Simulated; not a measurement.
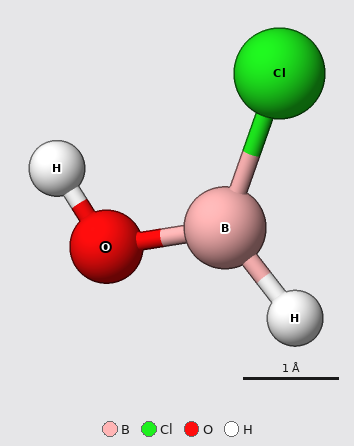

*The input geometry (ball-and-stick view, seen at a tilt).*

Bond lengths as drawn: B–Cl 1.78 Å, B–H 1.21 Å, B–O 1.35 Å and H–O 0.98 Å.

**Molecular dynamics, with input and output: BH2ClO (part 1 of 3)**

System: BH2ClO.
Method: RKS PBE/def2-SVP.

It belongs to a series of runs on one base structure; here: dynamics from the start.

**The input**
```yaml
crystal:
  periodic: [false, false, false]
  atoms:
    - { symbol: B, position_ang: [-0.053188, -0.06303, -0.075722] }
    - { symbol: Cl, position_ang: [0.150173, -0.171241, 1.687834] }
    - { symbol: O, position_ang: [0.956598, -0.367286, -0.918592] }
    - { symbol: H, position_ang: [1.773095, -0.640018, -0.455885] }
    - { symbol: H, position_ang: [-1.115179, 0.289674, -0.537536] }
basis:
  gaussian: { orbitals: def2-SVP }
hamiltonian:
  xc: pbe
md:
  timestep: 1.0
  n_steps: 100
  ensemble: nve
  temperature: 300.0
  initial_velocities: maxwell_boltzmann
  seed: 419168
  masses: [{ species: H, mass: 10.0 }]
```

Machine: 1 thread of Arm Neoverse V2, 24 GiB of memory available, shared host.

Run as:
```bash
dft run input.yaml --threads 1 --pin off --max-ram 2048MiB --backend cpu --events-out ev --progress --plain --runs-dir out
```

**Output**
```
Engine: dft, aarch64-unknown-linux-gnu
Functional definition: PBE
  parameter kappa = 0.804
  parameter beta = 0.06672455060314922
  exchange = pbe_x(kappa = kappa, mu = beta*pi^2/3)
  correlation = pbe_c(beta = beta)
608 factors; their error is unknown
mean field evaluation 1: about -15261.9587 eV, gradient 4.9e1 eV
mean field evaluation 2: about -15240.7574 eV, gradient 1.1e2 eV
mean field evaluation 4: about -15266.4079 eV, gradient 5.6e0 eV
mean field evaluation 8: about -15266.4685 eV, gradient 6.5e-2 eV
mean field -15266.46852613 eV, -561.0323703512 hartree, gradient 1.3e-5 eV, S^2 0.000000; 0 other end points of the search recorded, 0 dependent functions left out
the calculation of the forces begins
reference -15266.46855075 eV, -561.0323712559 hartree; 16, 16 occupied and 40, 40 virtual orbitals, 608 factors
md step     0: t =     0.00 fs  T =   300.0 K  F+E_penalty+E_count = -15266.46852613 eV  E_kin = 0.116334 eV  conserved = -15266.35219213 eV  (24 SCF iters)
these checks for a lower state are left out or cut short: starts, cluster_reference, orbital_swaps, neighbouring_geometries, increment
608 factors; their error is unknown
mean field evaluation 16: about -15266.4867 eV, gradient 8.5e-1 eV
mean field -15266.46507737 eV, -561.0322436116 hartree, gradient 7.3e-5 eV, S^2 0.000000; 0 other end points of the search recorded, 0 dependent functions left out
the calculation of the forces begins
reference -15266.46510205 eV, -561.0322445186 hartree; 16, 16 occupied and 40, 40 virtual orbitals, 608 factors
md step     1: t =     1.00 fs  T =   291.3 K  F+E_penalty+E_count = -15266.46507737 eV  E_kin = 0.112949 eV  conserved = -15266.35212793 eV  (24 SCF iters)
[... from here on the SCF iterations and repeated set-up lines of each step are left out, up to the last step ...]
md step     2: t =     2.00 fs  T =   267.9 K  F+E_penalty+E_count = -15266.45585785 eV  E_kin = 0.103879 eV  conserved = -15266.35197837 eV  (25 SCF iters)
md step     3: t =     3.00 fs  T =   235.7 K  F+E_penalty+E_count = -15266.44318369 eV  E_kin = 0.091392 eV  conserved = -15266.35179198 eV  (25 SCF iters)
md step     4: t =     4.00 fs  T =   202.0 K  F+E_penalty+E_count = -15266.42996725 eV  E_kin = 0.078345 eV  conserved = -15266.35162246 eV  (25 SCF iters)
md step     5: t =     5.00 fs  T =   173.7 K  F+E_penalty+E_count = -15266.41887544 eV  E_kin = 0.067362 eV  conserved = -15266.35151301 eV  (25 SCF iters)
md step     6: t =     6.00 fs  T =   155.1 K  F+E_penalty+E_count = -15266.41164115 eV  E_kin = 0.060155 eV  conserved = -15266.35148652 eV  (25 SCF iters)
md step     7: t =     7.00 fs  T =   147.4 K  F+E_penalty+E_count = -15266.40869268 eV  E_kin = 0.057151 eV  conserved = -15266.35154161 eV  (25 SCF iters)
md step     8: t =     8.00 fs  T =   148.3 K  F+E_penalty+E_count = -15266.40916662 eV  E_kin = 0.057511 eV  conserved = -15266.35165572 eV  (25 SCF iters)
md step     9: t =     9.00 fs  T =   153.4 K  F+E_penalty+E_count = -15266.41126026 eV  E_kin = 0.059467 eV  conserved = -15266.35179301 eV  (27 SCF iters)
md step    10: t =    10.00 fs  T =   157.0 K  F+E_penalty+E_count = -15266.41280178 eV  E_kin = 0.060889 eV  conserved = -15266.35191326 eV  (27 SCF iters)
md step    11: t =    11.00 fs  T =   154.5 K  F+E_penalty+E_count = -15266.41189015 eV  E_kin = 0.059909 eV  conserved = -15266.35198095 eV  (27 SCF iters)
md step    12: t =    12.00 fs  T =   143.1 K  F+E_penalty+E_count = -15266.40746274 eV  E_kin = 0.055490 eV  conserved = -15266.35197252 eV  (27 SCF iters)
md step    13: t =    13.00 fs  T =   123.2 K  F+E_penalty+E_count = -15266.39966865 eV  E_kin = 0.047786 eV  conserved = -15266.35188285 eV  (27 SCF iters)
md step    14: t =    14.00 fs  T =    98.5 K  F+E_penalty+E_count = -15266.38993954 eV  E_kin = 0.038209 eV  conserved = -15266.35173068 eV  (27 SCF iters)
md step    15: t =    15.00 fs  T =    75.1 K  F+E_penalty+E_count = -15266.38067964 eV  E_kin = 0.029121 eV  conserved = -15266.35155880 eV  (27 SCF iters)
md step    16: t =    16.00 fs  T =    59.7 K  F+E_penalty+E_count = -15266.37458466 eV  E_kin = 0.023160 eV  conserved = -15266.35142422 eV  (27 SCF iters)
md step    17: t =    17.00 fs  T =    57.7 K  F+E_penalty+E_count = -15266.37375211 eV  E_kin = 0.022374 eV  conserved = -15266.35137795 eV  (28 SCF iters)
md step    18: t =    18.00 fs  T =    70.8 K  F+E_penalty+E_count = -15266.37889563 eV  E_kin = 0.027453 eV  conserved = -15266.35144265 eV  (25 SCF iters)
md step    19: t =    19.00 fs  T =    96.4 K  F+E_penalty+E_count = -15266.38900140 eV  E_kin = 0.037401 eV  conserved = -15266.35160052 eV  (27 SCF iters)
md step    20: t =    20.00 fs  T =   128.4 K  F+E_penalty+E_count = -15266.40160256 eV  E_kin = 0.049802 eV  conserved = -15266.35180066 eV  (27 SCF iters)
md step    21: t =    21.00 fs  T =   158.8 K  F+E_penalty+E_count = -15266.41356663 eV  E_kin = 0.061587 eV  conserved = -15266.35197997 eV  (28 SCF iters)
md step    22: t =    22.00 fs  T =   180.5 K  F+E_penalty+E_count = -15266.42207754 eV  E_kin = 0.069991 eV  conserved = -15266.35208644 eV  (27 SCF iters)
md step    23: t =    23.00 fs  T =   189.2 K  F+E_penalty+E_count = -15266.42545376 eV  E_kin = 0.073360 eV  conserved = -15266.35209425 eV  (27 SCF iters)
md step    24: t =    24.00 fs  T =   184.5 K  F+E_penalty+E_count = -15266.42356250 eV  E_kin = 0.071555 eV  conserved = -15266.35200789 eV  (28 SCF iters)
md step    25: t =    25.00 fs  T =   169.9 K  F+E_penalty+E_count = -15266.41775510 eV  E_kin = 0.065897 eV  conserved = -15266.35185825 eV  (27 SCF iters)
md step    26: t =    26.00 fs  T =   151.3 K  F+E_penalty+E_count = -15266.41038169 eV  E_kin = 0.058688 eV  conserved = -15266.35169319 eV  (24 SCF iters)
md step    27: t =    27.00 fs  T =   135.3 K  F+E_penalty+E_count = -15266.40403440 eV  E_kin = 0.052469 eV  conserved = -15266.35156492 eV  (25 SCF iters)
md step    28: t =    28.00 fs  T =   126.9 K  F+E_penalty+E_count = -15266.40072801 eV  E_kin = 0.049214 eV  conserved = -15266.35151437 eV  (25 SCF iters)
md step    29: t =    29.00 fs  T =   128.2 K  F+E_penalty+E_count = -15266.40125917 eV  E_kin = 0.049701 eV  conserved = -15266.35155805 eV  (25 SCF iters)
md step    30: t =    30.00 fs  T =   137.4 K  F+E_penalty+E_count = -15266.40494897 eV  E_kin = 0.053267 eV  conserved = -15266.35168233 eV  (25 SCF iters)
md step    31: t =    31.00 fs  T =   149.6 K  F+E_penalty+E_count = -15266.40986051 eV  E_kin = 0.058013 eV  conserved = -15266.35184728 eV  (24 SCF iters)
md step    32: t =    32.00 fs  T =   158.4 K  F+E_penalty+E_count = -15266.41342902 eV  E_kin = 0.061430 eV  conserved = -15266.35199875 eV  (25 SCF iters)
md step    33: t =    33.00 fs  T =   157.9 K  F+E_penalty+E_count = -15266.41331225 eV  E_kin = 0.061227 eV  conserved = -15266.35208482 eV  (25 SCF iters)
md step    34: t =    34.00 fs  T =   144.8 K  F+E_penalty+E_count = -15266.40820765 eV  E_kin = 0.056137 eV  conserved = -15266.35207068 eV  (25 SCF iters)
md step    35: t =    35.00 fs  T =   119.8 K  F+E_penalty+E_count = -15266.39839530 eV  E_kin = 0.046445 eV  conserved = -15266.35194990 eV  (25 SCF iters)
md step    36: t =    36.00 fs  T =    87.9 K  F+E_penalty+E_count = -15266.38582191 eV  E_kin = 0.034071 eV  conserved = -15266.35175115 eV  (25 SCF iters)
md step    37: t =    37.00 fs  T =    57.0 K  F+E_penalty+E_count = -15266.37363465 eV  E_kin = 0.022100 eV  conserved = -15266.35153468 eV  (25 SCF iters)
md step    38: t =    38.00 fs  T =    35.7 K  F+E_penalty+E_count = -15266.36523328 eV  E_kin = 0.013859 eV  conserved = -15266.35137443 eV  (25 SCF iters)
md step    39: t =    39.00 fs  T =    30.4 K  F+E_penalty+E_count = -15266.36312041 eV  E_kin = 0.011790 eV  conserved = -15266.35132997 eV  (25 SCF iters)
md step    40: t =    40.00 fs  T =    42.7 K  F+E_penalty+E_count = -15266.36798719 eV  E_kin = 0.016568 eV  conserved = -15266.35141921 eV  (25 SCF iters)
md step    41: t =    41.00 fs  T =    69.2 K  F+E_penalty+E_count = -15266.37844210 eV  E_kin = 0.026833 eV  conserved = -15266.35160905 eV  (25 SCF iters)
md step    42: t =    42.00 fs  T =   102.4 K  F+E_penalty+E_count = -15266.39152098 eV  E_kin = 0.039691 eV  conserved = -15266.35183041 eV  (25 SCF iters)
md step    43: t =    43.00 fs  T =   133.4 K  F+E_penalty+E_count = -15266.40375481 eV  E_kin = 0.051747 eV  conserved = -15266.35200751 eV  (25 SCF iters)
md step    44: t =    44.00 fs  T =   155.4 K  F+E_penalty+E_count = -15266.41234656 eV  E_kin = 0.060260 eV  conserved = -15266.35208655 eV  (25 SCF iters)
md step    45: t =    45.00 fs  T =   165.0 K  F+E_penalty+E_count = -15266.41602180 eV  E_kin = 0.063971 eV  conserved = -15266.35205048 eV  (25 SCF iters)
md step    46: t =    46.00 fs  T =   163.5 K  F+E_penalty+E_count = -15266.41530895 eV  E_kin = 0.063389 eV  conserved = -15266.35191989 eV  (25 SCF iters)
md step    47: t =    47.00 fs  T =   156.0 K  F+E_penalty+E_count = -15266.41222388 eV  E_kin = 0.060480 eV  conserved = -15266.35174399 eV  (25 SCF iters)
md step    48: t =    48.00 fs  T =   149.4 K  F+E_penalty+E_count = -15266.40950259 eV  E_kin = 0.057919 eV  conserved = -15266.35158407 eV  (24 SCF iters)
md step    49: t =    49.00 fs  T =   149.9 K  F+E_penalty+E_count = -15266.40963957 eV  E_kin = 0.058145 eV  conserved = -15266.35149433 eV  (25 SCF iters)
md step    50: t =    50.00 fs  T =   161.3 K  F+E_penalty+E_count = -15266.41403715 eV  E_kin = 0.062533 eV  conserved = -15266.35150420 eV  (25 SCF iters)
md step    51: t =    51.00 fs  T =   182.9 K  F+E_penalty+E_count = -15266.42253855 eV  E_kin = 0.070929 eV  conserved = -15266.35160961 eV  (25 SCF iters)
md step    52: t =    52.00 fs  T =   210.7 K  F+E_penalty+E_count = -15266.43348402 eV  E_kin = 0.081708 eV  conserved = -15266.35177608 eV  (25 SCF iters)
md step    53: t =    53.00 fs  T =   238.0 K  F+E_penalty+E_count = -15266.44424466 eV  E_kin = 0.092293 eV  conserved = -15266.35195193 eV  (25 SCF iters)
md step    54: t =    54.00 fs  T =   257.7 K  F+E_penalty+E_count = -15266.45203373 eV  E_kin = 0.099949 eV  conserved = -15266.35208447 eV  (25 SCF iters)
md step    55: t =    55.00 fs  T =   264.6 K  F+E_penalty+E_count = -15266.45473749 eV  E_kin = 0.102603 eV  conserved = -15266.35213483 eV  (25 SCF iters)
md step    56: t =    56.00 fs  T =   256.5 K  F+E_penalty+E_count = -15266.45153638 eV  E_kin = 0.099450 eV  conserved = -15266.35208660 eV  (24 SCF iters)
md step    57: t =    57.00 fs  T =   235.2 K  F+E_penalty+E_count = -15266.44316483 eV  E_kin = 0.091214 eV  conserved = -15266.35195084 eV  (25 SCF iters)
md step    58: t =    58.00 fs  T =   206.2 K  F+E_penalty+E_count = -15266.43173479 eV  E_kin = 0.079970 eV  conserved = -15266.35176517 eV  (25 SCF iters)
md step    59: t =    59.00 fs  T =   176.8 K  F+E_penalty+E_count = -15266.42014122 eV  E_kin = 0.068556 eV  conserved = -15266.35158514 eV  (27 SCF iters)
md step    60: t =    60.00 fs  T =   154.0 K  F+E_penalty+E_count = -15266.41119112 eV  E_kin = 0.059724 eV  conserved = -15266.35146722 eV  (27 SCF iters)
md step    61: t =    61.00 fs  T =   142.6 K  F+E_penalty+E_count = -15266.40672566 eV  E_kin = 0.055278 eV  conserved = -15266.35144749 eV  (27 SCF iters)
md step    62: t =    62.00 fs  T =   143.2 K  F+E_penalty+E_count = -15266.40706032 eV  E_kin = 0.055533 eV  conserved = -15266.35152713 eV  (27 SCF iters)
md step    63: t =    63.00 fs  T =   152.9 K  F+E_penalty+E_count = -15266.41096479 eV  E_kin = 0.059292 eV  conserved = -15266.35167239 eV  (27 SCF iters)
md step    64: t =    64.00 fs  T =   165.9 K  F+E_penalty+E_count = -15266.41617827 eV  E_kin = 0.064348 eV  conserved = -15266.35183047 eV  (27 SCF iters)
md step    65: t =    65.00 fs  T =   176.1 K  F+E_penalty+E_count = -15266.42022672 eV  E_kin = 0.068276 eV  conserved = -15266.35195033 eV  (27 SCF iters)
md step    66: t =    66.00 fs  T =   178.5 K  F+E_penalty+E_count = -15266.42122395 eV  E_kin = 0.069225 eV  conserved = -15266.35199846 eV  (27 SCF iters)
md step    67: t =    67.00 fs  T =   171.3 K  F+E_penalty+E_count = -15266.41840854 eV  E_kin = 0.066444 eV  conserved = -15266.35196480 eV  (27 SCF iters)
md step    68: t =    68.00 fs  T =   155.9 K  F+E_penalty+E_count = -15266.41231215 eV  E_kin = 0.060450 eV  conserved = -15266.35186167 eV  (27 SCF iters)
md step    69: t =    69.00 fs  T =   136.3 K  F+E_penalty+E_count = -15266.40457175 eV  E_kin = 0.052854 eV  conserved = -15266.35171800 eV  (25 SCF iters)
md step    70: t =    70.00 fs  T =   118.3 K  F+E_penalty+E_count = -15266.39746552 eV  E_kin = 0.045892 eV  conserved = -15266.35157365 eV  (25 SCF iters)
md step    71: t =    71.00 fs  T =   107.8 K  F+E_penalty+E_count = -15266.39327791 eV  E_kin = 0.041807 eV  conserved = -15266.35147052 eV  (24 SCF iters)
md step    72: t =    72.00 fs  T =   108.8 K  F+E_penalty+E_count = -15266.39363394 eV  E_kin = 0.042192 eV  conserved = -15266.35144241 eV  (24 SCF iters)
md step    73: t =    73.00 fs  T =   122.4 K  F+E_penalty+E_count = -15266.39896852 eV  E_kin = 0.047464 eV  conserved = -15266.35150472 eV  (24 SCF iters)
md step    74: t =    74.00 fs  T =   146.1 K  F+E_penalty+E_count = -15266.40829453 eV  E_kin = 0.056647 eV  conserved = -15266.35164707 eV  (25 SCF iters)
md step    75: t =    75.00 fs  T =   174.2 K  F+E_penalty+E_count = -15266.41937563 eV  E_kin = 0.067542 eV  conserved = -15266.35183391 eV  (25 SCF iters)
md step    76: t =    76.00 fs  T =   199.3 K  F+E_penalty+E_count = -15266.42929403 eV  E_kin = 0.077281 eV  conserved = -15266.35201271 eV  (25 SCF iters)
md step    77: t =    77.00 fs  T =   214.4 K  F+E_penalty+E_count = -15266.43527923 eV  E_kin = 0.083151 eV  conserved = -15266.35212872 eV  (25 SCF iters)
md step    78: t =    78.00 fs  T =   215.1 K  F+E_penalty+E_count = -15266.43556569 eV  E_kin = 0.083424 eV  conserved = -15266.35214184 eV  (25 SCF iters)
md step    79: t =    79.00 fs  T =   201.1 K  F+E_penalty+E_count = -15266.43001029 eV  E_kin = 0.077968 eV  conserved = -15266.35204223 eV  (24 SCF iters)
md step    80: t =    80.00 fs  T =   176.3 K  F+E_penalty+E_count = -15266.42022859 eV  E_kin = 0.068370 eV  conserved = -15266.35185877 eV  (25 SCF iters)
md step    81: t =    81.00 fs  T =   148.2 K  F+E_penalty+E_count = -15266.40912660 eV  E_kin = 0.057472 eV  conserved = -15266.35165440 eV  (25 SCF iters)
md step    82: t =    82.00 fs  T =   124.8 K  F+E_penalty+E_count = -15266.39991454 eV  E_kin = 0.048410 eV  conserved = -15266.35150464 eV  (24 SCF iters)
md step    83: t =    83.00 fs  T =   112.1 K  F+E_penalty+E_count = -15266.39494065 eV  E_kin = 0.043475 eV  conserved = -15266.35146531 eV  (25 SCF iters)
md step    84: t =    84.00 fs  T =   111.6 K  F+E_penalty+E_count = -15266.39483199 eV  E_kin = 0.043285 eV  conserved = -15266.35154710 eV  (25 SCF iters)
md step    85: t =    85.00 fs  T =   120.2 K  F+E_penalty+E_count = -15266.39832825 eV  E_kin = 0.046617 eV  conserved = -15266.35171151 eV  (24 SCF iters)
md step    86: t =    86.00 fs  T =   131.5 K  F+E_penalty+E_count = -15266.40286743 eV  E_kin = 0.050976 eV  conserved = -15266.35189122 eV  (25 SCF iters)
md step    87: t =    87.00 fs  T =   138.2 K  F+E_penalty+E_count = -15266.40562397 eV  E_kin = 0.053604 eV  conserved = -15266.35201998 eV  (25 SCF iters)
md step    88: t =    88.00 fs  T =   135.4 K  F+E_penalty+E_count = -15266.40454508 eV  E_kin = 0.052489 eV  conserved = -15266.35205600 eV  (24 SCF iters)
md step    89: t =    89.00 fs  T =   121.3 K  F+E_penalty+E_count = -15266.39902127 eV  E_kin = 0.047031 eV  conserved = -15266.35199054 eV  (25 SCF iters)
md step    90: t =    90.00 fs  T =    98.5 K  F+E_penalty+E_count = -15266.39004166 eV  E_kin = 0.038196 eV  conserved = -15266.35184520 eV  (24 SCF iters)
md step    91: t =    91.00 fs  T =    72.7 K  F+E_penalty+E_count = -15266.37986676 eV  E_kin = 0.028204 eV  conserved = -15266.35166258 eV  (25 SCF iters)
md step    92: t =    92.00 fs  T =    51.2 K  F+E_penalty+E_count = -15266.37135646 eV  E_kin = 0.019861 eV  conserved = -15266.35149520 eV  (24 SCF iters)
md step    93: t =    93.00 fs  T =    40.6 K  F+E_penalty+E_count = -15266.36713533 eV  E_kin = 0.015742 eV  conserved = -15266.35139296 eV  (25 SCF iters)
md step    94: t =    94.00 fs  T =    44.9 K  F+E_penalty+E_count = -15266.36880547 eV  E_kin = 0.017416 eV  conserved = -15266.35138906 eV  (26 SCF iters)
md step    95: t =    95.00 fs  T =    64.3 K  F+E_penalty+E_count = -15266.37642474 eV  E_kin = 0.024936 eV  conserved = -15266.35148917 eV  (25 SCF iters)
md step    96: t =    96.00 fs  T =    94.8 K  F+E_penalty+E_count = -15266.38841873 eV  E_kin = 0.036750 eV  conserved = -15266.35166848 eV  (25 SCF iters)
md step    97: t =    97.00 fs  T =   129.2 K  F+E_penalty+E_count = -15266.40197834 eV  E_kin = 0.050102 eV  conserved = -15266.35187657 eV  (25 SCF iters)
md step    98: t =    98.00 fs  T =   159.4 K  F+E_penalty+E_count = -15266.41385320 eV  E_kin = 0.061801 eV  conserved = -15266.35205196 eV  (25 SCF iters)
md step    99: t =    99.00 fs  T =   178.4 K  F+E_penalty+E_count = -15266.42131978 eV  E_kin = 0.069180 eV  conserved = -15266.35213948 eV  (25 SCF iters)
these checks for a lower state are left out or cut short: starts, cluster_reference, orbital_swaps, neighbouring_geometries, increment
608 factors; their error is unknown
mean field -15266.42304093 eV, -561.0306988011 hartree, gradient 7.5e-5 eV, S^2 0.000000; 0 other end points of the search recorded, 0 dependent functions left out
the calculation of the forces begins
reference -15266.42306551 eV, -561.0306997041 hartree; 16, 16 occupied and 40, 40 virtual orbitals, 608 factors
608 factors; their error is unknown
mean field -15266.42304093 eV, -561.0306988011 hartree, gradient 7.5e-5 eV, S^2 0.000000; 1 other end points of the search recorded, 0 dependent functions left out
the calculation of the forces begins
reference -15266.42306551 eV, -561.0306997041 hartree; 16, 16 occupied and 40, 40 virtual orbitals, 608 factors
md step   100: t =   100.00 fs  T =   182.9 K  F+E_penalty+E_count = -15266.42304093 eV  E_kin = 0.070932 eV  conserved = -15266.35210859 eV  (25 SCF iters)
```

Cost: the PBE/def2-SVP dynamics run behind this (5 atoms in its input) took 89 s of wall time on one thread of Arm Neoverse V2. The machine was shared with other jobs. The program was a development build.
